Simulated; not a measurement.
**C2H6AlN (SMILES C[N]1[CH2][AlH]1): density, localisation and related maps**

```xyz
10

C    -1.3015    0.4074   -0.3343
N     0.0711    0.0321   -0.3116
C     0.7288   -0.3704    0.9769
Al    1.7131   -0.3497   -0.6668
H    -1.6085    0.6673   -1.3508
H    -1.9512   -0.4072    0.0174
H    -1.4955    1.2770    0.3104
H     0.7906    0.4273    1.7253
H     0.3277   -1.2853    1.4267
H     2.8083   -0.4497   -1.7902
```

Geometry: PBE0-D4/def2-TZVP.

Level of theory: RKS PBE0-D4/def2-TZVPP.

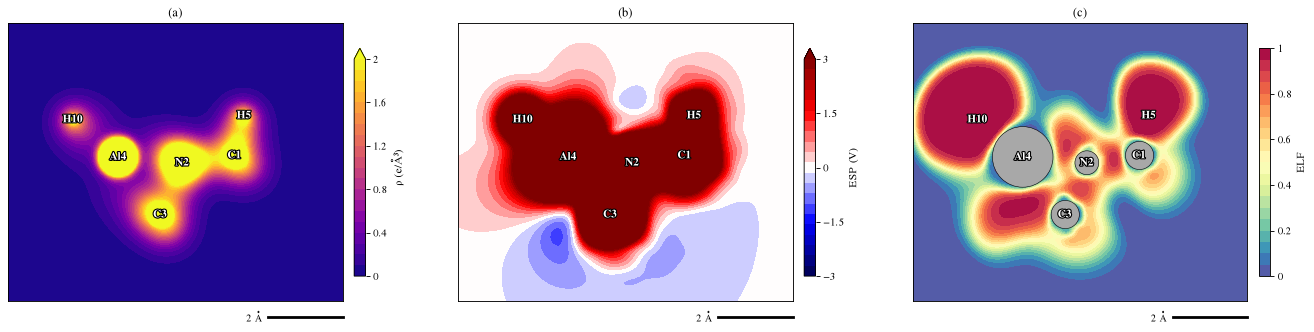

Figure 1. (a) total electron density; (b) molecular electrostatic potential; (c) electron localisation function on the plane of atoms C1, N2 and Al4. Grey discs cover the atomic cores in the ELF map.

### Read the bonding off the picture.

- The plane passes through C, N, Al and H nuclei.
- C–N (1.42 Å): ρ is about 2 e/Å³ halfway; the ELF peaks at about 0.90 between the atoms (a shared electron pair).
- Al–N (1.72 Å): the density is about 0.84 e/Å³ at the midpoint; the ELF peaks at about 0.80 in the valence shell of N, 0.6 Å from its nucleus, and is about 0.35 at the midpoint.
- C–Al (1.92 Å): ρ at the midpoint is about 0.66 e/Å³; the ELF peaks at about 0.80 in the valence shell of C, 0.7 Å from its nucleus, and is about 0.55 at the midpoint.
- C–H (1.09 Å): ρ is about 2 e/Å³ halfway; the ELF climbs to about 1 towards the hydrogen, as it does in any bond to H; an ordinary covalent bond to hydrogen.
- C–N (1.50 Å): ρ at the midpoint is about 1.7 e/Å³; the ELF peaks at about 0.90 between the atoms: a covalent bond.
- In this plane, outside the dense part of the molecule, the potential is most negative (−1.1 V) near C3.

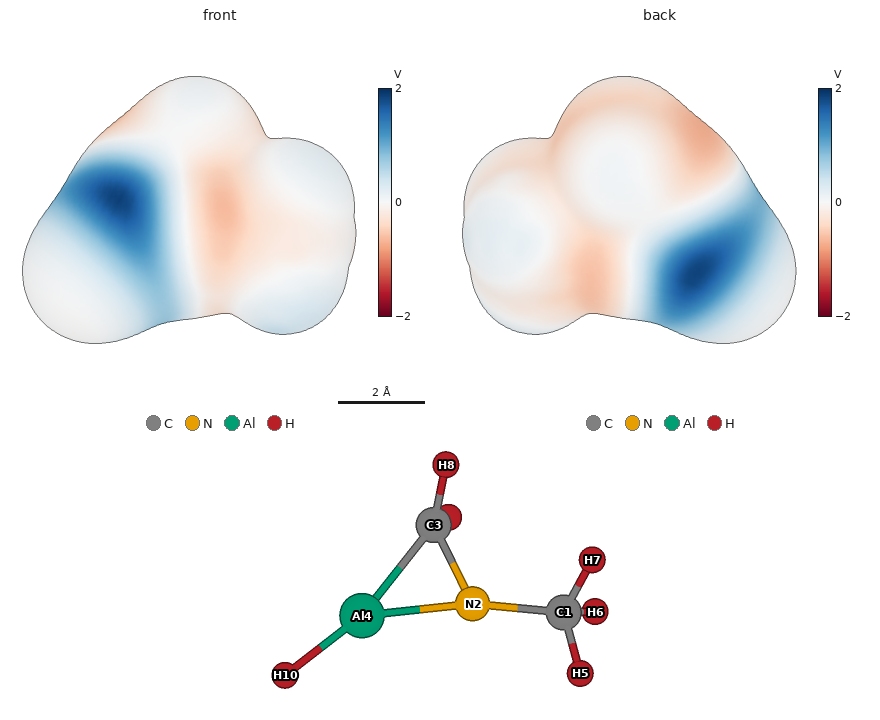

Figure 2. The molecular electrostatic potential painted on the density surface at 0.001 e/bohr³, seen from the front and from behind; the colour scale runs from red (negative) to blue (positive). The bare structure is drawn below in the same view.

### Which sites attract a positive test charge, and which a negative one?

A positive charge is drawn to the negative regions and a negative charge to the positive ones. The most negative region (about −0.7 V) lies over C3, the most positive (about +1.8 V) over Al4.

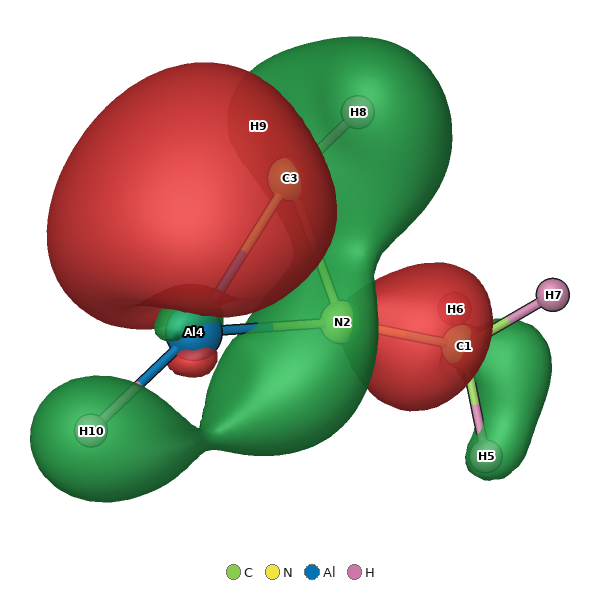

Figure 3. The HOMO−1 at ±0.08 Å⁻³ᐟ² (green and red are the two phases), seen at a tilt.

### Describe this orbital and give its energy.

By Hirshfeld shares it lies mainly on C3 (about 45 %), Al4 (about 25 %) and N2 (about 10 %). Its energy is −6.83 eV.

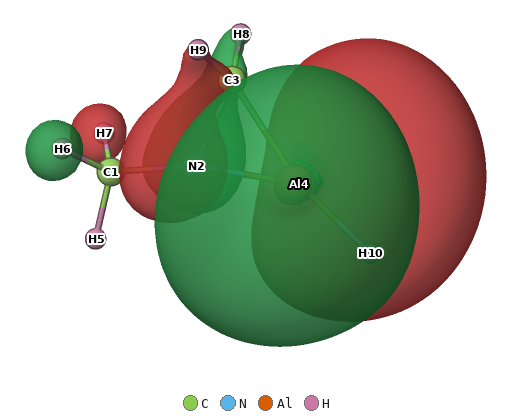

Figure 4. One frontier orbital at ±0.05 Å⁻³ᐟ² (green and red are the two phases), seen at an oblique angle.

### Which orbital is it: HOMO or LUMO?

The LUMO, at −0.76 eV. It lies mainly on Al4 (about 75 %), H10 (about 10 %) and N2 (about 10 %).

Time and hardware: the PBE0-D4/def2-TZVPP single point behind this (10 atoms in its input) took 2.9 s on 2 threads of Arm Neoverse V2. The command was `dft run in.yaml --threads 2 --pin off --events-out ev --progress --plain --max-ram 4352MiB`. The host was shared with other jobs. The program was a development build.
